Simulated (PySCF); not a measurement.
**GeH2BrF: core-level calculation**

GeH2BrF, computed with delta-SCF UKS PBE, pcX-2 on the ionised atom, pcseg-1 elsewhere, spin-free X2C (PySCF 2.14.0).

Figures and captions count atoms from 1; the log counts them from 0 in places.

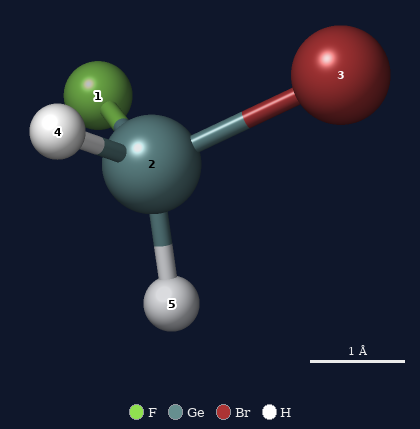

Figure 1. The structure as given in the input (ball-and-stick view, seen at a tilt; atoms are numbered from 1 in the order of the input). Sticks mark near contacts. Bond lengths as drawn: Br–Ge 2.29 Å, F–Ge 1.73 Å and Ge–H 1.53 Å.

## The input
```
{"job": {"kind": "xps", "xc": "PBE"}, "charge": 0, "multiplicity": 1}
F     -0.627408     1.381124    -0.274343
Ge     0.148454    -0.163701    -0.127454
Br     2.409425     0.201283    -0.117119
H     -0.268232    -0.747232     1.224575
H     -0.219517    -0.970061    -1.375115
```

The first line tells a small driver script what to run in PySCF; the rest is the geometry in Å.

Machine: 1 CPU thread, shared host.

Run as:
```bash
OMP_NUM_THREADS=1 python <driver script> task.json out
```

## Log
```
ground state, core basis on atom 0 (F), 109 functions
  cycle   1  E = -4793.01890441  |g| = 6.94e-01
  cycle   2  E = -4792.43889871  |g| = 1.97e+00
  cycle   3  E = -4793.09798284  |g| = 1.69e-01
  cycle   4  E = -4793.10393403  |g| = 1.00e-01
  cycle   5  E = -4793.10684160  |g| = 2.00e-02
  cycle   6  E = -4793.10694215  |g| = 5.04e-03
  cycle   7  E = -4793.10694606  |g| = 5.59e-04
  cycle   8  E = -4793.10694442  |g| = 1.50e-04
  E(ground) = -4793.11533885 Eh
hole in F 1s of atom 0
  cycle   1  E = -4766.80386631  |g| = 2.62e+00
  cycle   2  E = -4766.17902095  |g| = 2.48e+00
  cycle   3  E = -4767.51612679  |g| = 5.73e-01
  cycle   4  E = -4767.41101678  |g| = 6.62e-01
  cycle   5  E = -4767.72702914  |g| = 4.69e-02
  cycle   6  E = -4767.72851966  |g| = 2.68e-02
  cycle   7  E = -4767.72912801  |g| = 5.36e-03
  cycle   8  E = -4767.72915108  |g| = 4.83e-04
  cycle   9  E = -4767.72914970  |g| = 1.84e-04
  E(ion) = -4767.73757404 Eh   <S^2> = 0.7544   hole on atom = 1.000   binding energy = 690.564 eV
```

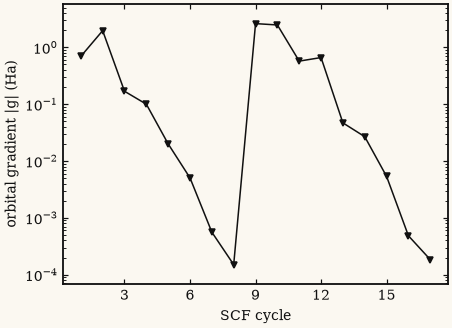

Figure 2. Convergence of the self-consistent field: orbital gradient |g| against the SCF cycle. All cycles printed in the log are drawn one after another.

## Key numbers

| quantity | value |
| --- | --- |
| outcome | converged |
| wall time | 1.9 s |
| peak memory | 0.37 GiB |

Hardware used: one thread of Arm Neoverse V1. The machine was shared with other jobs.
